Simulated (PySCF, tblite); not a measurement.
# Cl₃Ga₂H₇N₂OSi, a small molecule taken as a stand-in for a surface group (GaN 2-ring): infrared bands, NMR shifts and electronic excitations

Wanted: the infrared bands, NMR shifts and electronic excitations for `Cl[Si](Cl)(Cl)[O][GaH-]1[NH2+][GaH2-][NH2+]1`.

Programs: tblite 0.8.0 and PySCF 2.14.0. All values are calculated, for the isolated system unless a continuum is named. Atoms count from 0, parts from 1.

## Step 1: Starting point

16 atoms, charge 0, multiplicity 1; geometry: distance geometry start.

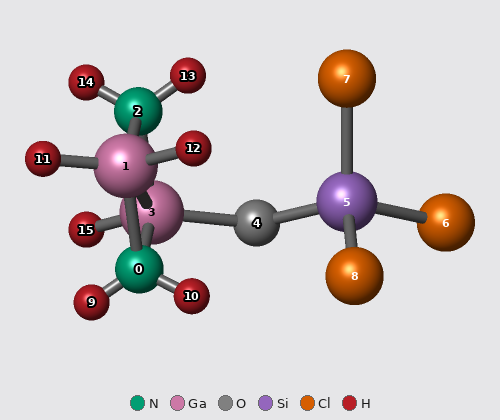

The starting geometry (nitrogen teal, gallium pink, oxygen grey, silicon purple, chlorine orange, hydrogen red), atoms numbered.

## Step 2: Geometry optimisation with GFN2-xTB

What the job is given:

```
{"job": {"kind": "relax", "xc": "GFN2-xTB", "basis": "xTB"}, "charge": 0, "multiplicity": 1}
N     -0.532284    -1.481633     0.239674
Ga    -1.522054     0.024251     1.015117
N     -1.411203     0.945298    -0.682984
Ga    -0.443311    -0.528159    -1.442876
O      1.326866    -0.032754    -1.882211
Si     2.441715     0.865039    -0.841874
Cl     4.271973     1.162339    -1.847037
Cl     1.589108     2.761771    -0.372296
Cl     2.760975    -0.235999     0.951948
H     -1.056729    -2.295257     0.175031
H      0.392241    -1.570154     0.664151
H     -2.910180    -0.384583     1.376427
H     -0.737820     0.720995     2.110481
H     -0.876831     1.809064    -0.598685
H     -2.339914     1.065277    -1.114207
H     -1.186903    -1.203660    -2.534837
```

Level: GFN2-xTB geometry optimisation, gas phase.

Launch:

```
$ OMP_NUM_THREADS=1 python cluster_run.py task.json out
```

The driver reads the jobs from task.json and runs them one after another.

Output:

```text
step      E/eV     max force
  0    -856.70836    3.135
  1    -857.10667    2.365
  2    -857.40161    3.656
  3    -857.56712    0.764
  4    -857.66449    0.413
  5    -857.69582    0.441
  6    -857.71068    0.328
  7    -857.74412    0.319
  8    -857.75723    0.270
  9    -857.77104    0.293
 10    -857.78005    0.230
 11    -857.78825    0.237
 12    -857.79478    0.291
 13    -857.80085    0.202
 14    -857.80441    0.123
 15    -857.80662    0.112
 16    -857.80872    0.115
 17    -857.81059    0.134
 18    -857.81197    0.102
 19    -857.81286    0.080
 20    -857.81366    0.084
 21    -857.81474    0.098
 22    -857.81597    0.093
 23    -857.81695    0.071
 24    -857.81759    0.056
 25    -857.81812    0.069
 26    -857.81865    0.078
 27    -857.81928    0.077
 28    -857.82008    0.092
 29    -857.82115    0.111
 30    -857.82255    0.110
 31    -857.82422    0.128
 32    -857.82605    0.127
 33    -857.82810    0.139
 34    -857.83084    0.183
 35    -857.83465    0.220
 36    -857.83939    0.211
 37    -857.84516    0.200
 38    -857.85282    0.255
 39    -857.86223    0.335
 40    -857.87167    0.328
 41    -857.87991    0.256
 42    -857.88234    0.213
 43    -857.88560    0.241
 44    -857.88948    0.129
 45    -857.89222    0.120
 46    -857.90481    0.268
 47    -857.91844    0.432
 48    -857.93597    0.468
 49    -857.95168    0.413
 50    -857.97880    0.344
 51    -857.99307    0.365
 52    -858.01656    0.440
 53    -858.03295    0.446
 54    -858.05286    0.535
 55    -858.07969    0.403
 56    -858.09983    0.223
 57    -858.11151    0.280
 58    -858.12404    0.256
 59    -858.13322    0.271
 60    -858.14488    0.349
 61    -858.16018    0.435
 62    -858.17636    0.353
 63    -858.19152    0.251
 64    -858.19885    0.254
 65    -858.20612    0.229
 66    -858.21689    0.222
 67    -858.23229    0.304
 68    -858.24728    0.322
 69    -858.25878    0.325
 70    -858.26622    0.253
 71    -858.27299    0.176
 72    -858.27824    0.157
 73    -858.28359    0.181
 74    -858.28805    0.201
 75    -858.29263    0.185
 76    -858.29751    0.118
 77    -858.30225    0.125
 78    -858.30552    0.112
 79    -858.30745    0.099
 80    -858.30856    0.090
 81    -858.30936    0.065
 82    -858.31012    0.065
 83    -858.31087    0.078
 84    -858.31158    0.078
 85    -858.31224    0.070
 86    -858.31298    0.064
 87    -858.31387    0.075
 88    -858.31479    0.077
 89    -858.31553    0.061
 90    -858.31601    0.048
 91    -858.31633    0.044
 92    -858.31665    0.048
 93    -858.31699    0.055
 94    -858.31735    0.056
 95    -858.31771    0.045
 96    -858.31800    0.037
 97    -858.31817    0.026
 98    -858.31826    0.024
 99    -858.31836    0.025
100    -858.31849    0.028
101    -858.31862    0.031
102    -858.31871    0.021
103    -858.31878    0.019
104    -858.31883    0.019
105    -858.31890    0.025
106    -858.31896    0.022
107    -858.31900    0.015
108    -858.31903    0.016
109    -858.31907    0.022
110    -858.31913    0.026
111    -858.31919    0.021
112    -858.31924    0.016
113    -858.31927    0.017
114    -858.31929    0.015
115    -858.31931    0.013
116    -858.31934    0.015
117    -858.31937    0.014
118    -858.31939    0.013
119    -858.31940    0.010
120    -858.31941    0.008
```

The steps of the relaxation:

```csv
step,energy from step 0 (eV),largest force (eV/Å)
0,0.0000,3.1345
5,-0.9875,0.4413
10,-1.0717,0.2303
15,-1.0983,0.1118
20,-1.1053,0.0835
25,-1.1098,0.0690
30,-1.1142,0.1100
35,-1.1263,0.2195
40,-1.1633,0.3285
45,-1.1839,0.1198
50,-1.2704,0.3432
55,-1.3713,0.4036
60,-1.4365,0.3483
65,-1.4978,0.2295
70,-1.5579,0.2533
75,-1.5843,0.1850
80,-1.6002,0.0899
85,-1.6039,0.0705
90,-1.6077,0.0478
95,-1.6094,0.0448
100,-1.6101,0.0275
105,-1.6105,0.0253
110,-1.6108,0.0261
115,-1.6110,0.0129
120,-1.6110,0.0082
```

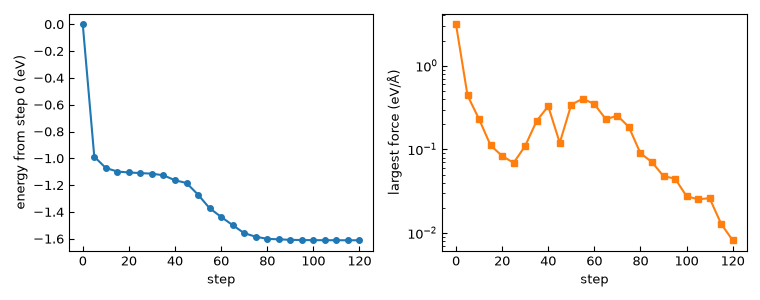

Energy and force, step by step.

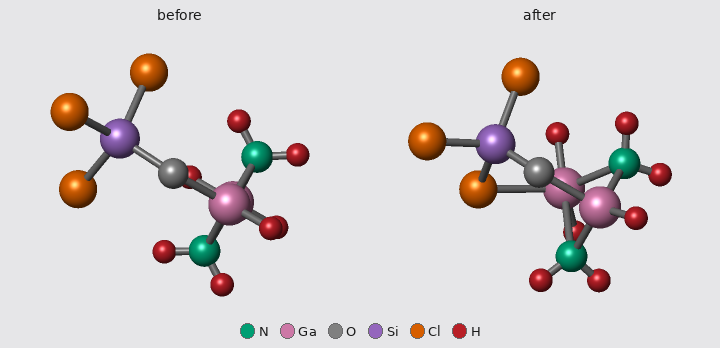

Before and after, at one scale.

Distances of close pairs at the start and the end, largest changes first:

```csv
bond,before (Å),after (Å),change (Å)
Ga1–Cl8,4.291,2.315,-1.976
N0–Ga1,1.962,2.334,+0.372
Ga1–Ga3,2.741,3.006,+0.265
O4–Si5,1.770,1.572,-0.197
Ga1–N2,1.935,2.115,+0.180
Si5–Cl7,2.132,1.994,-0.138
Si5–Cl6,2.109,1.986,-0.123
Ga1–H11,1.492,1.559,+0.067
```

Bonds that formed: Ga1–Cl8.

## Step 3: Infrared spectrum: GFN2-xTB

What the job is given:

```
{"job": {"kind": "ir", "xc": "GFN2-xTB", "basis": "xTB"}, "charge": 0, "multiplicity": 1}
N     -0.432350    -1.727506     0.178537
Ga    -0.592680     0.233948     1.432868
N     -1.443359     0.736263    -0.437024
Ga    -0.469728    -0.681658    -1.427525
O      1.284443    -0.021551    -1.465389
Si     2.090253     0.755353    -0.361386
Cl     4.050411     0.526861    -0.585657
Cl     1.443081     2.626265    -0.122286
Cl     1.696444    -0.090156     1.559161
H     -1.311683    -2.204439     0.380540
H      0.291922    -2.426079     0.340078
H     -1.387426    -0.648601     2.442796
H     -0.523301     1.713195     1.977579
H     -1.324849     1.717671    -0.694570
H     -2.452991     0.587280    -0.402342
H     -0.918186    -1.096846    -2.815379
```

Level: GFN2-xTB harmonic vibrations, gas phase.

Output:

```text
mode    cm-1     km/mol
  1      46.0      0.17
  2      72.7      0.08
  3      92.8      1.20
  4     104.4      1.58
  5     113.5      6.31
  6     136.0      0.28
  7     139.8      1.76
  8     157.6      7.29
  9     166.9     11.01
 10     188.8     11.44
 11     212.0      1.34
 12     249.8     23.58
 13     257.1     30.75
 14     304.7     56.72
 15     314.5     51.39
 16     346.9     58.91
 17     378.6      8.06
 18     399.7    155.66
 19     421.6     36.45
 20     450.8     21.68
 21     464.9     59.58
 22     476.6    128.75
 23     490.7     73.70
 24     518.6    123.38
 25     583.3    203.20
 26     600.4    269.81
 27     644.1     47.48
 28     678.2      2.70
 29     686.4    357.12
 30     773.7    105.54
 31     811.1     85.23
 32     869.2    367.72
 33    1061.1    414.82
 34    1469.5    100.11
 35    1488.3     64.39
 36    1578.2    473.17
 37    1648.7    185.20
 38    1853.9    390.57
 39    3285.8      0.37
 40    3298.4      2.29
 41    3310.1      0.97
 42    3333.2      4.71
```

The strongest bands and the atoms that carry them:

```csv
cm⁻¹,km/mol,atoms
600,269.8,"H12 35 %, H11 21 %, Si5 17 %"
686,357.1,H12 82 %
869,367.7,"H11 55 %, H12 38 %"
1061,414.8,"O4 64 %, Si5 35 %"
1578,473.2,"H12 87 %, H11 11 %"
1854,390.6,H15 98 %
```

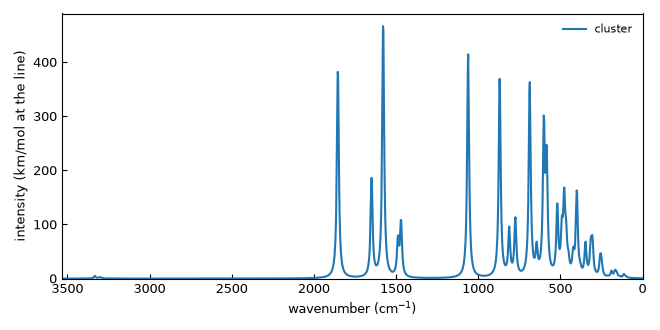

Infrared spectrum, unscaled, lines 14 cm⁻¹ wide.

## Step 4: NMR shieldings: PBE0/pcSseg-1

Settings changed since step 3:

```diff
@@ -1,2 +1,2 @@
-{"job": {"kind": "ir", "xc": "GFN2-xTB", "basis": "xTB"}, "charge": 0, "multiplicity": 1}
+{"job": {"kind": "nmr", "xc": "PBE0", "basis": "pcSseg-1"}, "charge": 0, "multiplicity": 1}
 N     -0.432350    -1.727506     0.178537
```

With the program's defaults for keys left out, this is: GIAO PBE0/pcSseg-1 NMR shielding, non-relativistic, gas phase.

Output:

```text
coarse grid: 72920 points
cycle   1  E = -5706.9397640165  dE =  1.348e-01  |g| = 1.621e+00  |ddm| = 4.194e+00
cycle   2  E = -5706.4154853313  dE =  5.243e-01  |g| = 2.328e+00  |ddm| = 2.466e+00
cycle   3  E = -5707.2031572335  dE = -7.877e-01  |g| = 4.307e-01  |ddm| = 1.886e+00
cycle   4  E = -5707.2355292045  dE = -3.237e-02  |g| = 1.112e-01  |ddm| = 3.680e-01
cycle   5  E = -5707.2369978145  dE = -1.469e-03  |g| = 2.648e-02  |ddm| = 8.433e-02
cycle   6  E = -5707.2371446673  dE = -1.469e-04  |g| = 9.333e-03  |ddm| = 3.041e-02
cycle   7  E = -5707.2371597117  dE = -1.504e-05  |g| = 2.124e-03  |ddm| = 8.302e-03
cycle   8  E = -5707.2371606268  dE = -9.151e-07  |g| = 4.669e-04  |ddm| = 2.607e-03
final grid: 144544 points
cycle   9  E = -5707.2372395454  dE = -1.941e-07  |g| = 6.744e-04  |ddm| = 3.869e-03
cycle  10  E = -5707.2372394274  dE =  1.180e-07  |g| = 1.034e-03  |ddm| = 1.476e-03
cycle  11  E = -5707.2372396387  dE = -2.113e-07  |g| = 8.858e-05  |ddm| = 8.776e-04
cycle  12  E = -5707.2372396402  dE = -1.512e-09  |g| = 2.368e-05  |ddm| = 9.493e-05
cycle  13  E = -5707.2372396403  dE = -1.019e-10  |g| = 9.005e-06  |ddm| = 2.689e-05
converged SCF energy = -5707.2372396403

GIAO shielding tensors (ppm)
atom      isotropic    diamagn.    paramagn.     s11        s22        s33       span
  0 N      203.067     320.565    -117.498    185.561    200.644    222.996     37.435
  1 Ga    1539.864    2636.867   -1097.003   1419.403   1550.262   1649.927    230.525
  2 N      214.806     322.411    -107.605    179.125    226.923    238.369     59.244
  3 Ga    1488.350    2637.772   -1149.422   1370.433   1430.901   1663.715    293.282
  4 O      187.810     401.405    -213.595    153.476    190.387    219.565     66.090
  5 Si     378.970     876.959    -497.989    310.159    372.755    453.996    143.837
  6 Cl     809.322    1145.718    -336.396    707.127    726.019    994.819    287.692
  7 Cl     791.411    1148.451    -357.040    695.771    732.556    945.907    250.136
  8 Cl     726.978    1150.929    -423.950    663.382    700.134    817.420    154.038
  9 H       31.296      32.418      -1.121     25.175     27.327     41.387     16.212
 10 H       30.692      32.505      -1.813     24.077     27.701     40.297     16.221
 11 H       26.305      29.420      -3.115     18.755     21.942     38.216     19.461
 12 H       26.077      29.589      -3.512     19.763     22.432     36.035     16.272
 13 H       30.099      32.527      -2.428     22.681     27.418     40.199     17.518
 14 H       29.996      31.600      -1.604     24.075     24.825     41.087     17.012
 15 H       27.173      27.631      -0.458     19.692     20.805     41.024     21.332
```

Run time: 67 s. Hardware: 1 thread of Arm Neoverse V2, shared host; peak memory 1.4 GiB.

The references, computed at this level on geometries of the same kind, shield at (ppm): 1H TMS 31.72, 29Si TMS 349.2, 15N NH3 267.7, 17O H2O 336.1, 35Cl HCl 950. Their shielding less the atom's gives the shift. The references are single molecules in the gas phase, so shifts against H2O, NH3, PH3, H3PO4 or CFCl3 are not on the usual liquid scales and can be off by tens of ppm.

```csv
atoms,environment,σ (ppm),δ (ppm)
H12,"hydrogen on a Ga bonded to Cl, 2 N",26.08,5.64
H11,"hydrogen on a Ga bonded to Cl, 2 N",26.30,5.41
H15,"hydrogen on a Ga bonded to 2 N, O",27.17,4.54
H14,hydrogen on a nitrogen bonded to 2 Ga,30.00,1.72
H13,hydrogen on a nitrogen bonded to 2 Ga,30.10,1.62
H10,hydrogen on a nitrogen bonded to 2 Ga,30.69,1.03
H9,hydrogen on a nitrogen bonded to 2 Ga,31.30,0.42
N0,"nitrogen bonded to 2 Ga, 2 H",203.1,64.7
N2,"nitrogen bonded to 2 Ga, 2 H",214.8,52.9
Ga3,"Ga bonded to 2 N, O, H",1488,–
Ga1,"Ga bonded to Cl, 2 N, 2 H",1540,–
O4,"oxygen bonded to Ga, Si",187.8,148.3
Si5,"silicon bonded to 3 Cl, O",379.0,-29.8
Cl8,"chlorine bonded to Ga, Si",727,223
Cl7,chlorine bonded to Si,791,158
Cl6,chlorine bonded to Si,809,140
```

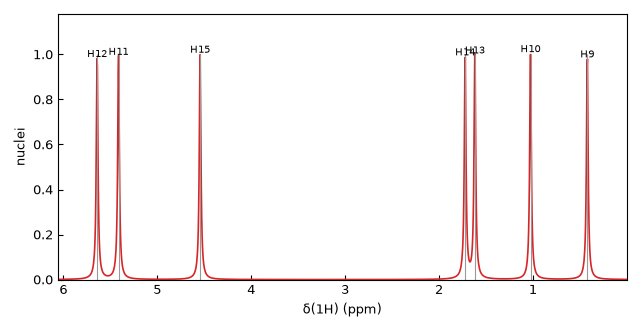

1H lines at the computed shifts, without couplings. Lines are broadened to a width of 0.02 ppm (Lorentzian).

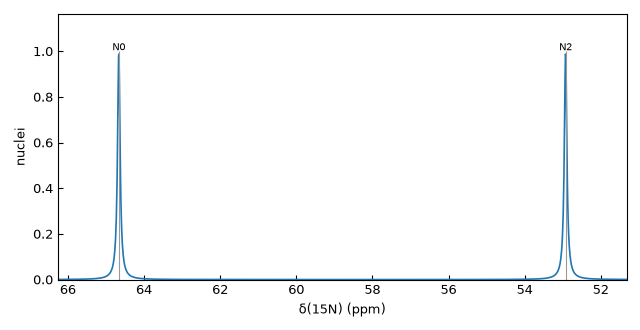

15N lines at the computed shifts, without couplings. Lines are broadened to a width of 0.08 ppm (Lorentzian).

Charges from the same density, by scheme (e):

```csv
atoms,Mulliken,IAO,Hirshfeld,ESP fit
N0,-0.76,-0.76,-0.31,-0.74
Ga1,0.38,0.40,0.28,0.68
N2,-0.80,-0.72,-0.28,-0.70
Ga3,1.07,0.79,0.43,0.65
O4,-0.77,-0.84,-0.37,-0.36
Si5,1.11,1.23,0.40,0.27
Cl6,-0.23,-0.25,-0.07,-0.04
Cl7,-0.24,-0.25,-0.05,-0.05
Cl8,-0.29,-0.14,0.02,-0.05
```

Hirshfeld charges:

N0 -0.31; Ga1 0.28; N2 -0.28; Ga3 0.43; O4 -0.37; Si5 0.40; Cl6 -0.07; Cl7 -0.05; Cl8 0.02; H9 0.10; H10 0.10; H11 -0.17; H12 -0.18; H13 0.11; H14 0.12; H15 -0.13

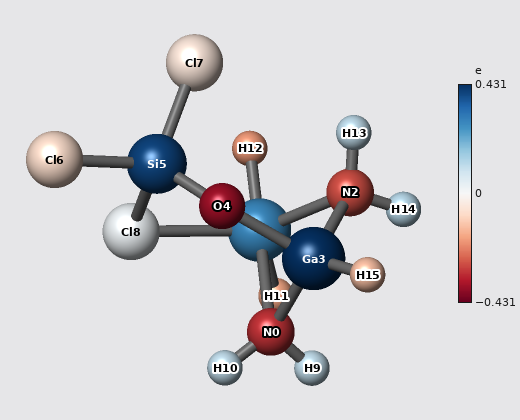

Hirshfeld charges, as colours on the atoms.

Mayer bond orders: N0–Ga1 0.35, Ga1–N2 0.44, N2–Ga3 0.48, Ga3–O4 0.53, O4–Si5 1.28, Si5–Cl6 1.09, Si5–Cl7 1.07, Si5–Cl8 0.70, Ga3–N0 0.59, Ga1–Cl8 0.34.

Ring of atoms N0, Ga1, N2, Ga3: NICS(0) -4.5, NICS(1) -2.3, NICS(1)zz -2.9 ppm (means of both faces).

(Continued in part 2 of 2.)
